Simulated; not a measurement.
# AlFH2O: what the fields show

Input

```
crystal:
  periodic: [false, false, false]
  atoms:
    - { symbol: Al, position_ang: [0.1844, -0.077177, 0.133828] }
    - { symbol: H, position_ang: [0.689369, -0.168071, 1.593608] }
    - { symbol: O, position_ang: [1.814849, -0.40315, -0.367335] }
    - { symbol: H, position_ang: [2.321645, -0.496537, 0.459124] }
    - { symbol: F, position_ang: [-1.207263, 0.193036, -0.736725] }
basis:
  gaussian: { orbitals: def2-SVP }
hamiltonian:
  xc: pbe
  dispersion: d4
relax:
  f_tol: 0.03
  max_steps: 50
output:
  orbitals: {}
```

Command:

```sh
dft run input.yaml --threads 1 --pin off --max-ram 2048MiB --backend cpu --events-out ev --progress --plain --runs-dir out
```

The fields are those of the run's last geometry, not of the input's.

The calculation used RKS PBE-D4/def2-SVP.

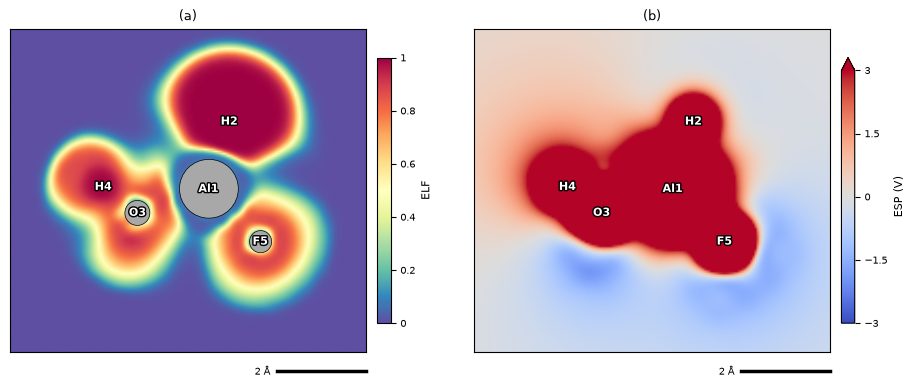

Figure 1. (a) ELF; (b) molecular electrostatic potential on the molecular plane. Grey discs cover the atomic cores in the ELF map.

Read the bonding off the picture.

The section cuts through Al, H, O and F sites. Al–F (1.67 Å): the ELF peaks at about 0.85 in the valence shell of F, 0.6 Å from its nucleus, and is about 0.30 at the midpoint. Al–O (1.71 Å): the ELF peaks at about 0.90 in the valence shell of O, 0.6 Å from its nucleus, and is about 0.35 at the midpoint. O–H (0.97 Å): the ELF climbs to about 1 towards the hydrogen, as it does in any bond to H; an ordinary covalent bond to hydrogen. Al–H (1.58 Å): the ELF climbs to about 1 towards the hydrogen. The ELF also peaks beside F5 and O3, away from the bonds: lone-pair regions. In this plane, outside the dense part of the molecule, the potential is most negative (−1.9 V) near O3.

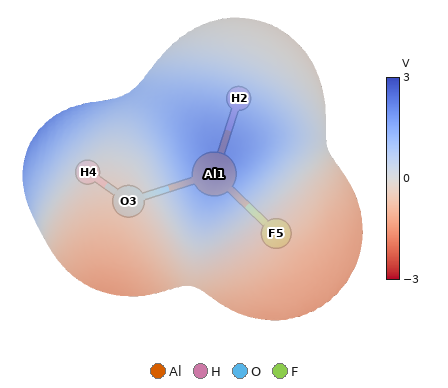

Figure 2. The electrostatic potential painted on the density surface at 0.001 e/bohr³, seen at a tilt; the colour scale runs from red (negative) to blue (positive).

Which sites attract a positive test charge, and which a negative one?

A positive charge is drawn to the negative regions and a negative charge to the positive ones. The most negative region (about −1.3 V) lies over O3 and F5, the most positive (about +2.1 V) over Al1.

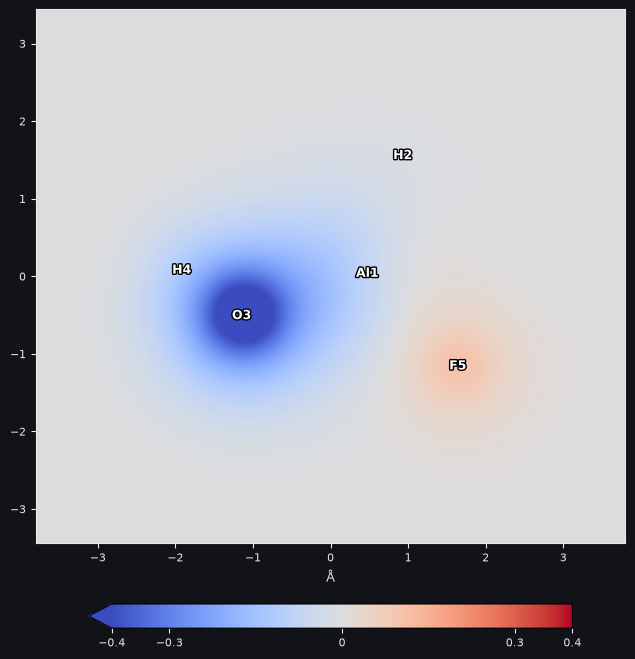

Figure 3. The HOMO−1 on a plane 0.8 Å above the molecular plane (values in Å⁻³ᐟ²; the overall sign is arbitrary).

Describe this orbital and give its energy.

Its weight (Hirshfeld) is mainly on O3 (about 80 %); it changes sign across the molecular plane (π type). Its energy is −7.51 eV.

Time and hardware: the PBE-D4/def2-SVP relaxation behind this (5 atoms in its input) took 12 s (wall time) on one thread of Arm Neoverse V1, with a peak memory of 0.12 GiB. The host was shared with other jobs. The program was a development build.
